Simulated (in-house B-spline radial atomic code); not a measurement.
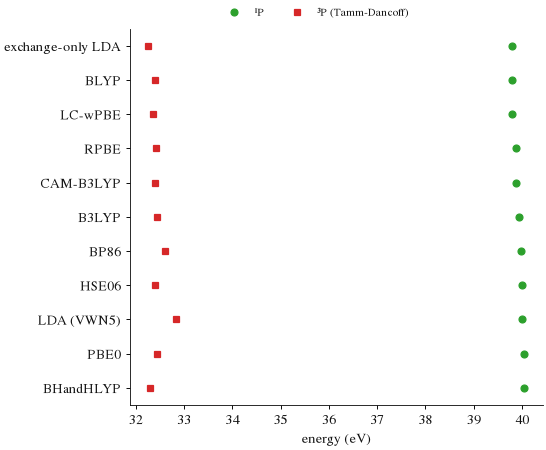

The closed-shell system Sg⁶⁺, [Rn] 5f14. All runs are linear response, non-relativistic, without spin-orbit coupling, computed with an in-house B-spline radial code. The plot shows the lowest ¹P (full response) and ³P (Tamm-Dancoff) excitations, 6p→6d, by B3LYP, BHandHLYP, BLYP, BP86, CAM-B3LYP, HSE06, LC-wPBE, LDA (VWN5), PBE0, RPBE and exchange-only LDA.

### How far do the methods spread?

The ¹P energy runs from 39.8 eV (exchange-only LDA) to 40.0 eV (BHandHLYP), the ³P energy from 32.3 eV (exchange-only LDA) to 32.8 eV (LDA (VWN5)). The gap between the two (full singlet less Tamm-Dancoff triplet) is smallest for LDA (VWN5) (7.17 eV) and largest for BHandHLYP (7.75 eV). Relativity, absent here, matters at this nuclear charge. Spin-orbit splitting, absent here, is large and would split and mix these terms.

Timing: 9 timed runs behind this took 4 to 7.2 s of wall time each (median 4.4 s), on one thread of Intel Xeon Platinum 8559C (Emerald Rapids). The hosts were shared, so the times are rough.
